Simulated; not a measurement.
Input file:

```
crystal:
  periodic: [false, false, false]
  atoms:
    - {symbol: W, position_ang: [-0.003837, -0.004608, -0.646920]}
    - {symbol: C, position_ang: [1.399069, 0.866702, 1.059052]}
    - {symbol: C, position_ang: [0.218802, 1.633778, 1.063729]}
    - {symbol: C, position_ang: [-1.134416, 1.170519, 1.048727]}
    - {symbol: C, position_ang: [-1.631943, -0.152062, 1.088545]}
    - {symbol: C, position_ang: [-0.879026, -1.356648, 1.050654]}
    - {symbol: C, position_ang: [0.532294, -1.550010, 1.086842]}
    - {symbol: C, position_ang: [1.535368, -0.558854, 1.056136]}
    - {symbol: H, position_ang: [2.332761, 1.429026, 0.963392]}
    - {symbol: H, position_ang: [0.349964, 2.715904, 0.972166]}
    - {symbol: H, position_ang: [-1.892305, 1.953355, 0.942407]}
    - {symbol: H, position_ang: [-2.717245, -0.261490, 1.012603]}
    - {symbol: H, position_ang: [-1.470581, -2.271955, 0.945150]}
    - {symbol: H, position_ang: [0.875240, -2.585582, 1.010504]}
    - {symbol: H, position_ang: [2.560660, -0.928805, 0.955881]}
    - {symbol: C, position_ang: [1.588477, -0.015390, -1.920136]}
    - {symbol: O, position_ang: [2.489408, -0.022444, -2.625657]}
    - {symbol: C, position_ang: [-0.817033, 1.361553, -1.920160]}
    - {symbol: O, position_ang: [-1.278835, 2.134497, -2.626854]}
    - {symbol: C, position_ang: [-0.801913, -1.386819, -1.907498]}
    - {symbol: O, position_ang: [-1.254878, -2.170679, -2.608573]}
basis:
  gaussian: {orbitals: def2-TZVP, initial_orbitals: start.molden}
total_charge: 1
hamiltonian: {xc: pbe0, dispersion: d4}
scf: {omitted_lower_state_checks: [starts]}
output: {orbitals: {seedname: orbitals}}
```

Launched as:

```sh
dft run in.yaml --threads 4 --pin off --events-out ev --progress --plain --max-ram 6963MiB
```

Geometry: r2SCAN-D4/def2-SVP; core potentials replace the inner electrons of W.

Level of theory: RKS PBE0-D4/def2-TZVP.

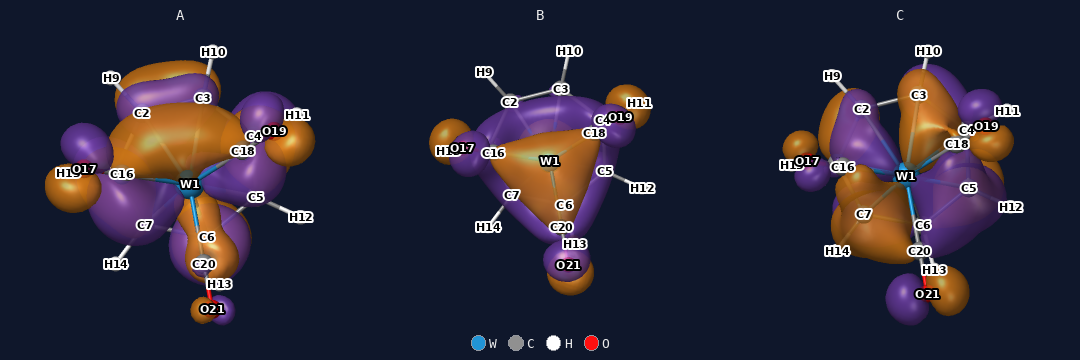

C10H7O3W (charge +1). Three frontier orbitals at ±0.08 Å⁻³ᐟ² (orange and purple are the two phases), in no order.

Which picture is the HOMO−1, the HOMO and the LUMO?

Answer. C is the HOMO−1 (−11.23 eV). Its weight (Hirshfeld) is mainly on W1 (about 40 %), C5 (about 10 %), C7 (about 10 %) and C20 (about 5 %). B is the HOMO (−10.86 eV). Its weight (Hirshfeld) is mainly on W1 (about 50 %), C18 (about 5 %), C20 (about 5 %) and C16 (about 5 %). A is the LUMO (−6.88 eV). By Hirshfeld shares it lies mainly on W1 (about 15 %), C6 (about 10 %), C16 (about 10 %), C4 (about 10 %), C8 (about 10 %) and C18 (about 10 %).

What is the HOMO–LUMO gap?

Answer. 3.98 eV between the orbital energies.

Cost: the PBE0-D4/def2-TZVP single point behind this (21 atoms in its input) took 27 s on 4 threads of Arm Neoverse V2. The host was shared, and the program was a development build.
